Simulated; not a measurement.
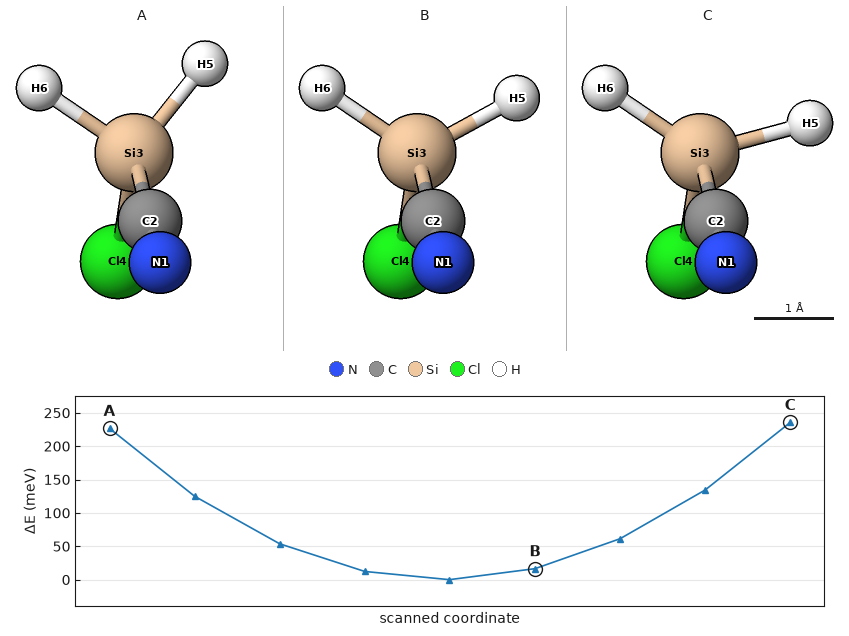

A scan of CH$_{2}$ClNSi along one coordinate. The picture is a ball-and-stick view, seen onto the plane of the angle.

Level of theory: CCSD(T) (def2-TZVPP), on geometries moved rigidly from the minimum at PBE0-D4/def2-TZVP. Coupled cluster with a frozen core. Energies are counted from the PBE0-D4/def2-TZVP minimum geometry at the same level.

Q: What is being scanned?

A: The H5–Si3–H6 angle is varied, with the rest of the molecule carried along rigidly. In the frames the angle is 94.8° (A), 117.3° (B), 130.8° (C). Of the computed points the lowest is at the angle 112.8°, 0.0 meV. The curvature at the lowest point is about 4.7 eV/rad².

Time and hardware: 9 timed runs behind this (inputs of 6 atoms) took 30 to 33 s of wall time each (median 31 s), on 2 threads of Arm Neoverse V2. The hosts were shared, so the times are rough. The program was a development build.
